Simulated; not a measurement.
System: CH3Cl2Si···SiH4···Cl.

The calculation's input:

```
crystal:
  periodic: [false, false, false]
  atoms:
    - {symbol: Si, position_ang: [-0.868393, 0.183768, -0.143883]}
    - {symbol: Si, position_ang: [0.749887, -1.457340, 1.150042]}
    - {symbol: Cl, position_ang: [-1.885067, -1.271855, -1.141471]}
    - {symbol: Cl, position_ang: [-1.903008, 0.820885, 1.489703]}
    - {symbol: C, position_ang: [-0.455419, 1.588253, -1.262640]}
    - {symbol: H, position_ang: [0.805565, -0.126991, 0.128046]}
    - {symbol: Cl, position_ang: [2.554095, 0.092074, -0.018916]}
    - {symbol: H, position_ang: [1.362643, -2.530224, 0.350164]}
    - {symbol: H, position_ang: [1.376011, -0.979562, 2.392987]}
    - {symbol: H, position_ang: [-0.627465, -1.920563, 1.513093]}
    - {symbol: H, position_ang: [0.140800, 1.226007, -2.102062]}
    - {symbol: H, position_ang: [0.127472, 2.334269, -0.719743]}
    - {symbol: H, position_ang: [-1.377220, 2.041278, -1.635322]}
basis:
  gaussian: {orbitals: def2-TZVPP}
hamiltonian: {xc: pbe0, dispersion: d4}
output: {orbitals: {seedname: orbitals}}
```

Launched as:

```sh
dft run in.yaml --threads 4 --pin off --events-out ev --progress --plain --max-ram 46080MiB --backend cuda --devices 0, --max-vram 37GiB
```

A transition-state structure; geometry: PBE0-D4/def2-TZVP.

The calculation used RKS PBE0-D4/def2-TZVPP.

> Predict the electron density and electron localisation function between the atoms.

Si1···H6 (1.72 Å): the density falls to about 0.56 e/Å³ on the way; the ELF climbs to about 1 towards the hydrogen, as it does in any bond to H.
C–Si (1.84 Å): ρ at the midpoint is about 1 e/Å³; the ELF peaks at about 0.95 between the atoms: a shared electron pair.
C–H (1.09 Å): the density is about 2 e/Å³ at the midpoint; the ELF climbs to about 1 towards the hydrogen; an ordinary covalent bond to hydrogen.
Si–H (1.50 Å): ρ at the midpoint is about 0.8 e/Å³; the ELF climbs to about 1 towards the hydrogen.

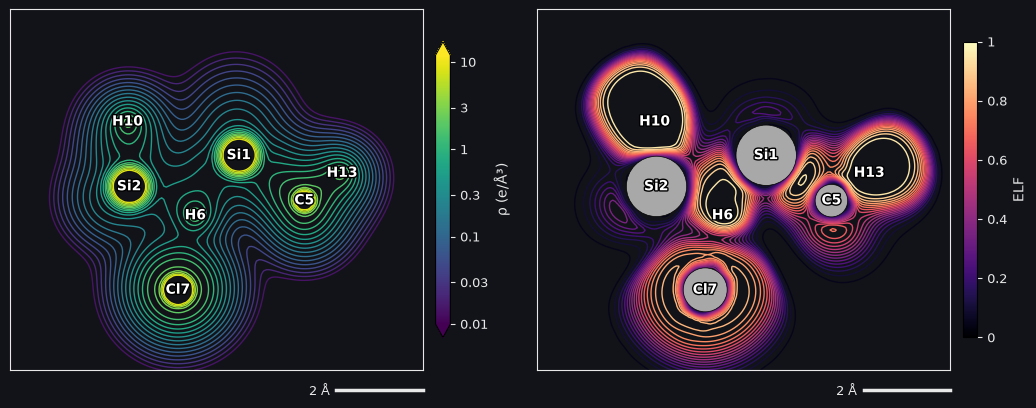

Computed electron density and electron localisation function on the plane of atoms H6, Si2 and H10, in this order. Grey discs cover the atomic cores in the ELF map. 

The PBE0-D4/def2-TZVPP run behind this (13 atoms in its input) needed 3 s of wall time on one NVIDIA H100 GPU, with 4 threads of AMD EPYC 7R13. The host and GPU were shared, so the time is rough. The program was a development build.
